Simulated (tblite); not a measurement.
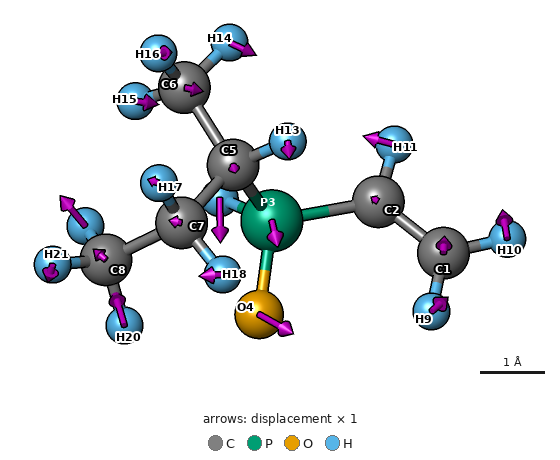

A relaxation of C6H13OP. The starting structure is drawn; purple arrows show the displacements, at their true length. The two geometries are superimposed by the best rigid fit.

A ball-and-stick model, seen at a tilt.

Method: GFN2-xTB geometry optimisation, gas phase in tblite. 

What did the optimiser do to the structure, and how much energy did it gain?

After 131 geometry steps the energy has fallen by 0.793 eV. The largest move after the best rigid fit is that of the O atom, 0.87 Å. Largest moves by element: O 0.87 Å, H 0.81 Å, P 0.54 Å, C 0.37 Å. Among the contacts that change: C–P 1.751 → 1.810 Å, C–P 1.802 → 1.846 Å, O–P 1.504 → 1.463 Å, C–C 1.483 → 1.521 Å. Among the angles between lasting bonds that change: C–P–C 115.5° → 105.9°, O–P–H 106.3° → 114.6°, C–P–H 108.9° → 101.4°. Groups turn about C–C by about 40°, C–P by about 30°.
